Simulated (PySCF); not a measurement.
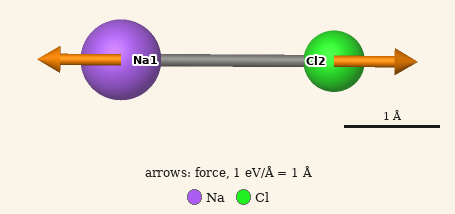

Starting geometry of NaCl with the computed forces as orange arrows. A ball-and-stick model, seen at a tilt.

The start comes from GFN2-xTB.

The calculation used PySCF 2.14.0, density-fitted response routines, PBE0-D3(BJ)/def2-SVP geometry optimisation, gas phase. 

**What follows when this structure is relaxed?**

It isn't relaxed: the largest force vector, on Na atoms, is 0.88 eV/Å. The atoms end up moving mostly along the starting forces (cosine between the two patterns 1.00). The largest moves after the best rigid fit, 0.047 Å, are those of Na1 and Cl2. By element the largest moves are Na 0.047 Å, Cl 0.047 Å. Some distances before and after: Na1–Cl2 2.244 → 2.338 Å. After 2 geometry steps the energy has fallen by 0.039 eV. The run took of the order of 2 core-seconds on a shared host.
